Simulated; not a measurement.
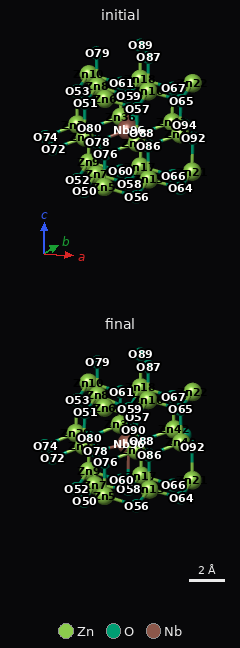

The structure of a defect cell of composition Zn$_{47}$O$_{48}$Nb (cell charge −1) before (top) and after (bottom) a relaxation, at one scale.

Style: ball-and-stick. Shown: the atoms within 5.0 Å of the atom that moves most (axes of the cell of the calculation (origin shifted)), slightly off an axis.

The atoms of the start lie slightly off their symmetric places, so part of the fall in energy undoes that.

All numbers below come from DFT, PBEsol, PAW, plane waves. Settings: plane-wave cutoff 420 eV; k-point mesh 1 × 1 × 1; mesh shifted by (0.25, 0.25, 0.25); collinear spin; atoms relaxed in a fixed cell; force threshold 0.03 eV/Å; at most 80 steps.

Summarise the run.

Answer. After 8 geometry steps the energy has fallen by 1.197 eV per cell of the calculation. Largest force component: 1.1 eV/Å at the start, 0.023 eV/Å at the end. Nb96 moves most: 0.31 Å along −c. Largest moves by element: Nb 0.31 Å, O 0.22 Å, Zn 0.15 Å. The cell doesn't change. Among the contacts that change: O58–Nb96 3.194 → 2.675 Å, Zn7–O78 1.927 → 2.040 Å, O59–Nb96 1.989 → 2.087 Å, Zn17–O88 1.969 → 2.062 Å. Among the angles between lasting bonds that change: O59–Nb96–O88 109.0° → 96.0°, Zn17–O88–Nb96 107.6° → 95.3°, Zn15–O86–Nb96 109.8° → 98.7°. The run took 11 s on 1 × NVIDIA GB200 with 8 threads of Arm Neoverse-V2, peak memory 2.1 GiB.

Limits of the set-up: the cell is charged, on a uniform background, and energies carry no finite-size correction.
